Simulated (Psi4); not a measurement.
# C2HO (ethynyloxy radical): UPBE-D4/def2-SVP (DKH2, density fitting)

What is the vertical ionisation energy of C2HO (ethynyloxy radical) at UPBE-D4/def2-SVP (DKH2, density fitting)? 

Program for the calculation: Psi4 1.11.

4 further runs of the same task are left out: 3 that didn't finish, 1 set aside as unsound or not needed.

### Step 1. The structure to begin with

The species is C2HO (4 atoms), meant as a doublet with charge 0. SMILES: `C#C[O]`. Geometry: relaxed at PBE0-D4/def2-TZVP.

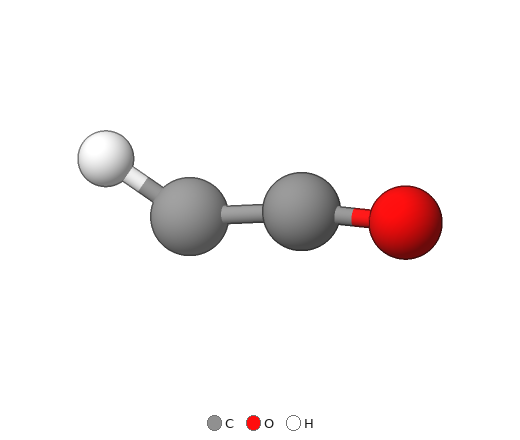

The structure, seen from a chosen angle (carbon grey, oxygen red, hydrogen white).

### Step 2. A single-point energy at UPBE-D4/def2-SVP (DKH2, density fitting)

Input file calc.inp:

```
memory 1600 mb

molecule {
  0 2
  C     -0.562500     0.217400    -0.417800
  C      0.342300    -0.396600     0.262400
  O      1.068800    -1.106500     0.836800
  H     -0.793100     1.225500    -0.701600
  symmetry c1
}

set reference uks
set relativistic dkh
set dkh_order 2

result, w = energy('pbe-d4/def2-SVP', return_wfn=True)
```

Started as:

```console
psi4 calc.inp calc.out -n 1
```

calc.out:

```text
[...]
  Running in c1 symmetry.
[...]
  Nuclear repulsion =   52.604309608544852
[...]
  Multiplicity = 2
[...]
  Nalpha       = 11
  Nbeta        = 10
[...]
    Number of basis functions: 47
[...]
   @DF-UKS iter   1:  -151.57076971503841   -2.21456e-01   1.08379e-02 DIIS/ADIIS
[...]
   @DF-UKS iter  10:  -151.71916722136291   -4.28872e-09   5.64954e-07 DIIS
[...]
   @S^2 Observed:                7.542026677E-01
[...]
    Orbital Energies [Eh]
    ---------------------
    Alpha Occupied:
       1A    -18.849265     2A    -10.013421     3A     -9.948083
       4A     -1.028796     5A     -0.711681     6A     -0.490788
       7A     -0.451767     8A     -0.428084     9A     -0.404717
      10A     -0.256500    11A     -0.234051
    Alpha Virtual:
      12A     -0.018469    13A      0.005206    14A      0.064159
      15A      0.140139    16A      0.248837    17A      0.398311
      18A      0.412535    19A      0.450002    20A      0.462307
      21A      0.498607    22A      0.582277    23A      0.602382
      24A      0.632889    25A      0.800599    26A      0.936085
[...]
  @DF-UKS Final Energy:  -151.71916722136291
   => Energetics <=
    Nuclear Repulsion Energy =             52.6043096085448525
    One-Electron Energy =                -309.4225036262293997
    Two-Electron Energy =                 124.6135334563188621
    DFT Exchange-Correlation Energy =     -19.5130064541445272
    Empirical Dispersion Energy =          -0.0015002058526875
    VV10 Nonlocal Energy =                  0.0000000000000000
    Total Energy =                       -151.7191672213629090
[...]
 Multipole Moments:
 ------------------------------------------------------------------------------------
     Multipole            Electronic (a.u.)      Nuclear  (a.u.)        Total (a.u.)
 ------------------------------------------------------------------------------------
 L = 1.  Multiply by 2.5417464519 to convert [e a0] to [Debye]
 Dipole X            :          1.0128292           -1.0521430           -0.0393138
 Dipole Y            :         -0.9858809            1.5713089            0.5854279
 Dipole Z            :          0.8001182           -0.9021909           -0.1020727
 Magnitude           :                                                    0.5955588
[...]
```

It took 4.2 s on 1 thread of INTEL XEON PLATINUM 8581C at 2.30GHz (Emerald Rapids), shared host; peak memory 0.32 GiB.

### Step 3. The singlet cation

Input file c2ho.xyz:

```xyz
4
C2HO
C     -0.562500     0.217400    -0.417800
C      0.342300    -0.396600     0.262400
O      1.068800    -1.106500     0.836800
H     -0.793100     1.225500    -0.701600
```

Input file run.py:

```python
import psi4

psi4.set_memory('1600 MB')
psi4.set_num_threads(1)
psi4.core.set_output_file('run.log', False)

with open('c2ho.xyz') as f:
    atoms = ''.join(f.readlines()[2:])
mol = psi4.geometry('1 1\n' + atoms + 'symmetry c1')

options = {'reference': 'uks', 'level_shift': 0.3, 'level_shift_cutoff': 1e-09, 'd_convergence': 1e-06, 'maxiter': 150, 'relativistic': 'dkh', 'dkh_order': 2}
psi4.set_options(options)

E, wfn = psi4.energy("pbe-d4/def2-SVP", return_wfn=True)
print(f'pbe-d4/def2-SVP energy: {E:.10f} Eh')
for k, v in sorted(psi4.core.scalar_variables().items()):
    print(f'{k:45s} {v:18.10f}')
```

Started as:

```console
python run.py
```

run.log:

```text
[...]
  Running in c1 symmetry.
[...]
  Nuclear repulsion =   52.604309608544852
[...]
  Multiplicity = 1
[...]
  Nalpha       = 10
  Nbeta        = 10
[...]
    Number of basis functions: 47
[...]
   @DF-UKS iter   1:  -151.27172853221012    7.72253e-02   5.31638e-03 DIIS/ADIIS/SHIFT
[...]
   @DF-UKS iter   8:  -151.30705335869081   -8.14643e-09   4.20490e-07 DIIS/SHIFT
[...]
   @S^2 Observed:               -1.065814104E-14
[...]
    Orbital Energies [Eh]
    ---------------------
    Alpha Occupied:
       1A    -19.200378     2A    -10.351486     3A    -10.331169
       4A     -1.354405     5A     -1.054276     6A     -0.806351
       7A     -0.764853     8A     -0.742048     9A     -0.718977
      10A     -0.553130
    Alpha Virtual:
      11A     -0.265071    12A     -0.025929    13A     -0.004096
      14A      0.099469    15A      0.182531    16A      0.276226
      17A      0.424889    18A      0.438564    19A      0.470136
      20A      0.488554    21A      0.529905    22A      0.620265
      23A      0.632054    24A      0.670300    25A      0.803940
[...]
  @DF-UKS Final Energy:  -151.30705335869081
   => Energetics <=
    Nuclear Repulsion Energy =             52.6043096085448525
    One-Electron Energy =                -302.3644053361108490
    Two-Electron Energy =                 117.5965823817523130
    DFT Exchange-Correlation Energy =     -19.1423993387968672
    Empirical Dispersion Energy =          -0.0011406740802389
    VV10 Nonlocal Energy =                  0.0000000000000000
    Total Energy =                       -151.3070533586908084
[...]
 Multipole Moments:
 ------------------------------------------------------------------------------------
     Multipole            Electronic (a.u.)      Nuclear  (a.u.)        Total (a.u.)
 ------------------------------------------------------------------------------------
 L = 1.  Multiply by 2.5417464519 to convert [e a0] to [Debye]
 Dipole X            :          0.3947630           -1.0521430           -0.6573800
 Dipole Y            :         -0.4384677            1.5713089            1.1328412
 Dipole Z            :          0.3188333           -0.9021909           -0.5833576
 Magnitude           :                                                    1.4338004
[...]
```

The script printed:

```text
pbe-d4/def2-SVP energy: -151.3070533587 Eh
CURRENT ENERGY                                   -151.3070533587
CURRENT REFERENCE ENERGY                         -151.3070533587
DD SOLVATION ENERGY                                 0.0000000000
DFT FUNCTIONAL TOTAL ENERGY                      -151.3059126846
DFT TOTAL ENERGY                                 -151.3070533587
DFT VV10 ENERGY                                     0.0000000000
DFT XC ENERGY                                     -19.1423993388
DISPERSION CORRECTION ENERGY                       -0.0011406741
GRID ELECTRONS ALPHA                                9.9999999765
GRID ELECTRONS BETA                                 9.9999999765
GRID ELECTRONS TOTAL                               19.9999999531
NUCLEAR REPULSION ENERGY                           52.6043096085
ONE-ELECTRON ENERGY                              -302.3644053361
PBE-D4(BJ,EEQ)ATM DISPERSION CORRECTION ENERGY      -0.0011406741
PCM POLARIZATION ENERGY                             0.0000000000
PE ENERGY                                           0.0000000000
SCF ITERATION ENERGY                             -151.3070533587
SCF ITERATIONS                                      8.0000000000
SCF TOTAL ENERGY                                 -151.3070533587
TWO-ELECTRON ENERGY                               117.5965823818
XC GRID RADIAL POINTS                              75.0000000000
XC GRID SPHERICAL POINTS                          302.0000000000
XC GRID TOTAL POINTS                            86436.0000000000
```

It took 3.9 s on 1 thread of INTEL XEON PLATINUM 8581C at 2.30GHz (Emerald Rapids), shared host; peak memory 0.32 GiB.

### Step 4. What came out

Level: UPBE-D4/def2-SVP (DKH2, density fitting).

```
                                          quantity          value
                        doublet C2HO: total energy  -151.71917 Eh
                       doublet C2HO: dipole moment         1.51 D
  doublet C2HO: HOMO energy (highest over α and β)       -6.01 eV
   doublet C2HO: LUMO energy (lowest over α and β)       -5.39 eV
                   doublet C2HO: dispersion energy   -3.94 kJ/mol
                                doublet C2HO: ⟨S²⟩          0.754
                      singlet cation: total energy  -151.30705 Eh
                       singlet cation: HOMO energy      -15.05 eV
                 singlet cation: dispersion energy   -2.99 kJ/mol
vertical ionisation energy (to the singlet cation)      11.214 eV
```

What this shows: Removing an electron at fixed nuclei costs 11.21 eV (1082 kJ/mol). Only the singlet of the ionised species was computed; a triplet could lie lower.
